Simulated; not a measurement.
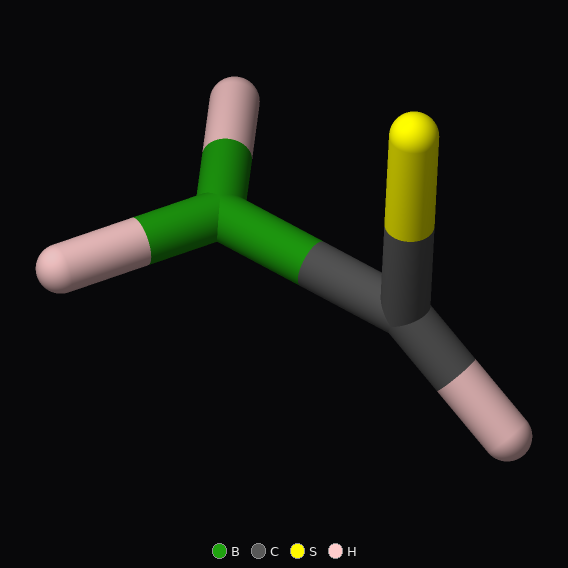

The structure as it stands in the input.

The calculation was set up as follows.

```yaml
crystal:
  periodic: [false, false, false]
  atoms:
    - {symbol: B, position_ang: [-0.561139, -0.255700, -0.375595]}
    - {symbol: C, position_ang: [0.645909, 0.481689, 0.195995]}
    - {symbol: S, position_ang: [0.695897, -0.654578, 1.349766]}
    - {symbol: H, position_ang: [-0.393089, -1.058683, -1.246131]}
    - {symbol: H, position_ang: [-1.660003, 0.093196, -0.056791]}
    - {symbol: H, position_ang: [1.314523, 1.329975, 0.086558]}
basis:
  gaussian: {orbitals: "6-31G*"}
hamiltonian: {xc: {name: BLYP}, dispersion: d3bj}
md: {timestep: 2 fs, n_steps: 50, ensemble: nve, temperature: 500, initial_velocities: maxwell_boltzmann, seed: 195}
```

It was started with:

```sh
dft run in.yaml --threads 2 --pin off --events-out ev --progress --plain --max-ram 4352MiB
```

Result (its end):

```
mean field -12594.53713737 eV, -462.8407029144 hartree, gradient 2.2e-5 eV, S^2 0.000000; 1 other end points of the search recorded, 0 dependent functions left out
the calculation of the forces begins
reference -12594.53740854 eV, -462.8407128796 hartree; 15, 15 occupied and 40, 40 virtual orbitals, 650 factors
md step    50: t =   100.00 fs  T =   402.0 K  F+E_penalty+E_count = -12594.76981266 eV  E_kin = 0.207873 eV  conserved = -12594.56193965 eV  (26 SCF iters, 5 dispersion substeps)
Total energy: -12594.77008383 eV, -462.8492635389 hartree
Atom 0 at    -0.660200    -0.130591    -0.613134 Å, force    -0.210742     0.082871     0.480524 eV/Å
Atom 1 at     0.540602     0.358085     0.208016 Å, force     0.722731     1.360161    -1.073892 eV/Å
Atom 2 at     0.778566    -0.653290     1.439844 Å, force    -0.162526    -1.468726     1.320675 eV/Å
Atom 3 at    -0.574634    -0.877699    -1.522531 Å, force     0.288212    -0.301472    -0.398274 eV/Å
Atom 4 at    -1.758672     0.161400    -0.257507 Å, force    -0.237300     0.163593     0.102143 eV/Å
Atom 5 at     1.282570     1.170944     0.102855 Å, force    -0.400374     0.163573    -0.431177 eV/Å
Dipole moment:     0.073419     0.245041    -0.179154 e Å
```

The calculation finished and met its thresholds.

Timing: the run behind this (6 atoms in its input) needed 15 s (wall time) on 2 threads of Intel Xeon 6975P-C. The host was shared, and the program was a development build.
